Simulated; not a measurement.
## Two runs on C2H8AlFS

System: C2H8AlFS.
Method of the first run: direct RPA on PBE orbitals, frozen core/def2-TZVPP.

The geometry comes from this level: PBE0-D4/def2-TZVP. Text and figures count atoms from 1; the logs count them from 0 in places.

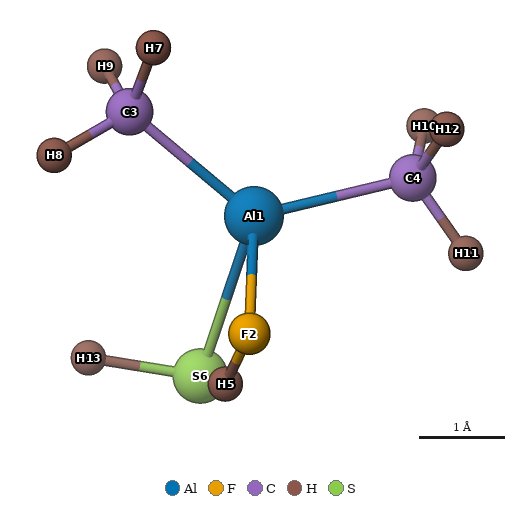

Figure 1. The structure as given in the input (ball-and-stick view, seen at a tilt; atoms are numbered from 1 in the order of the input). Sticks mark near contacts. Bond lengths as drawn: Al–C 1.94 to 1.95 Å, Al–F 1.94 Å, Al–S 2.35 Å, C–H 1.09 Å, F–H 1.07 Å and H–S 1.34 Å.

### Input, the first run
```yaml
crystal:
  periodic: [false, false, false]
  atoms:
    - {symbol: Al, position_ang: [0.054829, -0.007634, 0.091771]}
    - {symbol: F, position_ang: [1.249866, 1.456460, 0.536360]}
    - {symbol: C, position_ang: [-0.516428, 0.241522, -1.752340]}
    - {symbol: C, position_ang: [0.814133, -1.613378, 0.882220]}
    - {symbol: H, position_ang: [0.429785, 1.729820, 1.160649]}
    - {symbol: S, position_ang: [-1.213041, 1.211134, 1.645866]}
    - {symbol: H, position_ang: [0.210150, -0.175345, -2.456710]}
    - {symbol: H, position_ang: [-0.649789, 1.297124, -2.005171]}
    - {symbol: H, position_ang: [-1.469721, -0.262399, -1.940564]}
    - {symbol: H, position_ang: [0.095704, -2.438834, 0.864551]}
    - {symbol: H, position_ang: [1.109717, -1.461015, 1.923751]}
    - {symbol: H, position_ang: [1.700555, -1.947785, 0.334201]}
    - {symbol: H, position_ang: [-1.816061, 1.970332, 0.715315]}
basis:
  gaussian: {orbitals: def2-TZVPP}
hamiltonian: {xc: pbe}
correlation: {method: rpa}
```

Launched with:
```bash
dft run in.yaml --threads 8 --pin off --events-out ev --progress --plain --max-ram 19148MiB
```

Hardware: 8 threads of Arm Neoverse V1, 23 GiB of memory available, shared host.

### Output (the first run)
```
Functional definition: PBE
  parameter kappa = 0.804
  parameter beta = 0.06672455060314922
  exchange = pbe_x(kappa = kappa, mu = beta*pi^2/3)
  correlation = pbe_c(beta = beta)
1674 factors; integrals over basis functions are off by at most 1.2e-3 eV
mean field evaluation 1: about -22325.0236 eV, gradient 9.4e1 eV
mean field evaluation 2: about -22325.0191 eV, gradient 9.4e1 eV
mean field evaluation 4: about -22343.5067 eV, gradient 2.0e1 eV
mean field evaluation 8: about -22344.6102 eV, gradient 3.4e-1 eV
mean field evaluation 16: about -22344.6102 eV, gradient 9.6e-5 eV
mean field -22344.61016456 eV, -821.1492778267 hartree, gradient 5.1e-6 eV, S^2 0.000000; 0 other end points of the search recorded, 0 dependent functions left out
13 core orbitals not correlated: weight in the atoms' cores, before any rotation towards them, 1.000 or more for the frozen orbitals, at most 0.000 for the correlated occupied ones
reference -22296.55748309 eV, -819.3833743541 hartree; 16, 16 occupied and 260, 260 virtual orbitals, 1674 factors
Total energy: -22337.38738122 eV, -820.8838454347 hartree
```

The input of the second run differs as follows (lines with − go, lines with + come):
```diff
-    - {symbol: Al, position_ang: [0.054829, -0.007634, 0.091771]}
-    - {symbol: F, position_ang: [1.249866, 1.456460, 0.536360]}
-    - {symbol: C, position_ang: [-0.516428, 0.241522, -1.752340]}
-    - {symbol: C, position_ang: [0.814133, -1.613378, 0.882220]}
-    - {symbol: H, position_ang: [0.429785, 1.729820, 1.160649]}
-    - {symbol: S, position_ang: [-1.213041, 1.211134, 1.645866]}
-    - {symbol: H, position_ang: [0.210150, -0.175345, -2.456710]}
-    - {symbol: H, position_ang: [-0.649789, 1.297124, -2.005171]}
-    - {symbol: H, position_ang: [-1.469721, -0.262399, -1.940564]}
-    - {symbol: H, position_ang: [0.095704, -2.438834, 0.864551]}
-    - {symbol: H, position_ang: [1.109717, -1.461015, 1.923751]}
-    - {symbol: H, position_ang: [1.700555, -1.947785, 0.334201]}
-    - {symbol: H, position_ang: [-1.816061, 1.970332, 0.715315]}
+    - {symbol: Al, position_ang: [0.027793, -0.012318, 0.100567]}
+    - {symbol: F, position_ang: [1.270259, 1.451300, 0.524892]}
+    - {symbol: C, position_ang: [-0.522411, 0.239491, -1.749612]}
+    - {symbol: C, position_ang: [0.799120, -1.615982, 0.884206]}
+    - {symbol: H, position_ang: [0.485068, 1.742407, 1.144918]}
+    - {symbol: S, position_ang: [-1.208165, 1.218215, 1.649906]}
+    - {symbol: H, position_ang: [0.253064, -0.098014, -2.444427]}
+    - {symbol: H, position_ang: [-0.737563, 1.286292, -1.981612]}
+    - {symbol: H, position_ang: [-1.425286, -0.337304, -1.973761]}
+    - {symbol: H, position_ang: [0.089979, -2.449117, 0.854999]}
+    - {symbol: H, position_ang: [1.085971, -1.469118, 1.929092]}
+    - {symbol: H, position_ang: [1.692624, -1.936252, 0.339108]}
+    - {symbol: H, position_ang: [-1.810753, 1.980400, 0.721625]}
```

Predict how the results change.

With the same method and basis, the second run lies 0.14 kcal/mol lower.

### Output (the second run)
```
Functional definition: PBE
  parameter kappa = 0.804
  parameter beta = 0.06672455060314922
  exchange = pbe_x(kappa = kappa, mu = beta*pi^2/3)
  correlation = pbe_c(beta = beta)
1675 factors; integrals over basis functions are off by at most 1.2e-3 eV
mean field evaluation 1: about -22325.0254 eV, gradient 9.4e1 eV
mean field evaluation 2: about -22325.0187 eV, gradient 9.4e1 eV
mean field evaluation 4: about -22343.5508 eV, gradient 2.0e1 eV
mean field evaluation 8: about -22344.6037 eV, gradient 3.3e-1 eV
mean field evaluation 16: about -22344.6037 eV, gradient 1.0e-4 eV
mean field -22344.60372427 eV, -821.1490411507 hartree, gradient 5.1e-6 eV, S^2 0.000000; 0 other end points of the search recorded, 0 dependent functions left out
13 core orbitals not correlated: weight in the atoms' cores, before any rotation towards them, 1.000 or more for the frozen orbitals, at most 0.000 for the correlated occupied ones
reference -22296.60299464 eV, -819.3850468727 hartree; 16, 16 occupied and 260, 260 virtual orbitals, 1675 factors
Total energy: -22337.39340475 eV, -820.8840667956 hartree
```

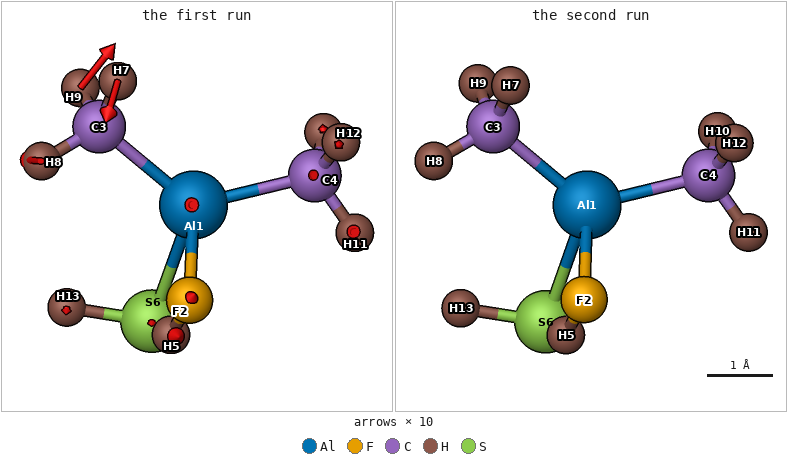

Figure 2. The two input geometries at one scale (ball-and-stick view, seen at a tilt). The red arrows on the first give the shifts of the atoms after the best rigid fit, magnified 10 times. The largest move after the best rigid fit is that of H9, 0.093 Å. By element the largest moves are H 0.093 Å, Al 0.029 Å, F 0.025 Å, C 0.016 Å, S 0.011 Å. Among the contacts that change: Al1–F2 1.941 → 1.966 Å, F2–H5 1.066 → 1.042 Å, Al1–S6 2.347 → 2.333 Å.

### The two runs side by side

| quantity | the first run | the second run |
| --- | --- | --- |
| outcome | converged | converged |
| total energy (hartree) | −820.883845 | −820.884067 |
| wall time (shared host) | 4.4 s | 4.4 s |
